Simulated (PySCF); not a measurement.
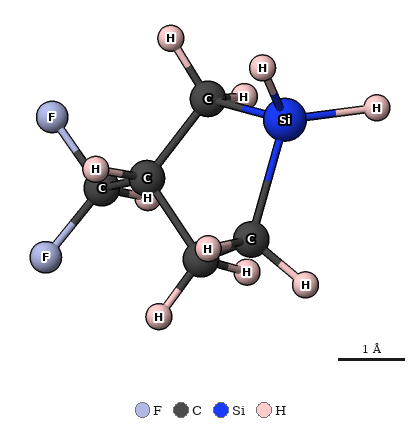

*The structure as given in the input (ball-and-stick view, seen at a tilt).*

Bond lengths as drawn: C–C 1.52 to 1.53 Å, C–F 1.36 Å, C–H 1.09 to 1.10 Å, C–Si 1.91 Å and H–Si 1.46 Å.

## NMR shielding calculation of C₅H₁₀F₂Si (charge +2)

The run: NMR shielding calculation of C₅H₁₀F₂Si, charge +2. Method and program: GIAO KT2/def2-SVPD NMR shielding, non-relativistic, gas phase (PySCF 2.14.0).

The run did not end well. The geometry comes from this level: GFN2-xTB.

### Input
```
{"job": {"kind": "nmr", "xc": "KT2", "basis": "def2-SVPD", "pop": false, "scf": {"diis": false, "max_cycle": 70}}, "charge": 2, "multiplicity": 1}
F      2.615812    -0.377248     1.538470
C      2.114732     0.157472     0.395732
F      2.674502     1.390976     0.290984
C      0.598073     0.239567     0.446664
C      0.029514     0.878155    -0.822223
C     -1.495911     0.782985    -0.746731
Si    -1.839044    -0.917008     0.049208
C     -0.026990    -1.148382     0.602672
H      2.489327    -0.448052    -0.445018
H      0.332473     0.859701     1.309258
H      0.390199     0.320216    -1.690195
H      0.367433     1.911053    -0.923283
H     -1.879570     1.586266    -0.117254
H     -1.938862     0.917770    -1.730981
H     -2.255425    -1.939895    -0.912146
H     -2.770821    -0.839662     1.175305
H      0.095802    -1.514961     1.619264
H      0.489998    -1.852638    -0.051381
```

The first line tells a small driver script what to run in PySCF; the rest is the geometry in Å.

Machine: 1 CPU thread, shared host.

Launch command:
```bash
OMP_NUM_THREADS=1 python <driver script> task.json out
```

### Log
```
final grid: 144896 points
cycle   1  E = -692.7577417090  dE =  1.751e+00  |g| = 9.065e-01  |ddm| = 6.862e+00
cycle   2  E = -691.6443583599  dE =  1.113e+00  |g| = 2.302e+00  |ddm| = 4.761e+00
cycle   3  E = -674.0715044748  dE =  1.757e+01  |g| = 6.955e+00  |ddm| = 2.175e+01
cycle   4  E = -607.6281861024  dE =  6.644e+01  |g| = 1.422e+01  |ddm| = 1.614e+02
cycle   5  E = -533.0290404496  dE =  7.460e+01  |g| = 1.580e+01  |ddm| = 2.357e+02
cycle   6  E = -294.1601140488  dE =  2.389e+02  |g| = 2.795e+01  |ddm| = 2.887e+02
cycle   7  E = -371.0838952426  dE = -7.692e+01  |g| = 1.661e+01  |ddm| = 4.513e+02
cycle   8  E = -225.5507018276  dE =  1.455e+02  |g| = 2.359e+01  |ddm| = 4.331e+02
cycle   9  E = -378.7763384636  dE = -1.532e+02  |g| = 1.601e+01  |ddm| = 4.238e+02
cycle  10  E = -222.6847490275  dE =  1.561e+02  |g| = 2.399e+01  |ddm| = 4.221e+02
[... 50 cycles left out ...]
cycle  61  E = -378.7700205602  dE = -1.561e+02  |g| = 1.602e+01  |ddm| = 4.221e+02
cycle  62  E = -222.6356721053  dE =  1.561e+02  |g| = 2.400e+01  |ddm| = 4.221e+02
cycle  63  E = -378.7700205602  dE = -1.561e+02  |g| = 1.602e+01  |ddm| = 4.221e+02
cycle  64  E = -222.6356721053  dE =  1.561e+02  |g| = 2.400e+01  |ddm| = 4.221e+02
cycle  65  E = -378.7700205602  dE = -1.561e+02  |g| = 1.602e+01  |ddm| = 4.221e+02
cycle  66  E = -222.6356721053  dE =  1.561e+02  |g| = 2.400e+01  |ddm| = 4.221e+02
cycle  67  E = -378.7700205602  dE = -1.561e+02  |g| = 1.602e+01  |ddm| = 4.221e+02
cycle  68  E = -222.6356721053  dE =  1.561e+02  |g| = 2.400e+01  |ddm| = 4.221e+02
cycle  69  E = -378.7700205602  dE = -1.561e+02  |g| = 1.602e+01  |ddm| = 4.221e+02
cycle  70  E = -222.6356721053  dE =  1.561e+02  |g| = 2.400e+01  |ddm| = 4.221e+02
SCF not converged, last energy = -222.6356721053
```

### Outcome

| quantity | value |
| --- | --- |
| outcome | not converged |
| total energy | −222.635672 hartree |
| HOMO | −143.66 eV |
| LUMO | −143.06 eV |
| wall time | 3.8 min |
| peak memory | 0.65 GiB |

### What went wrong

Some settings of this run were drawn to be unusual or wrong. The run did not converge. At least one of its steps failed, so the values that rest on that step are not results.

Hardware used: one thread of Arm Neoverse V1. The machine was shared with other jobs.
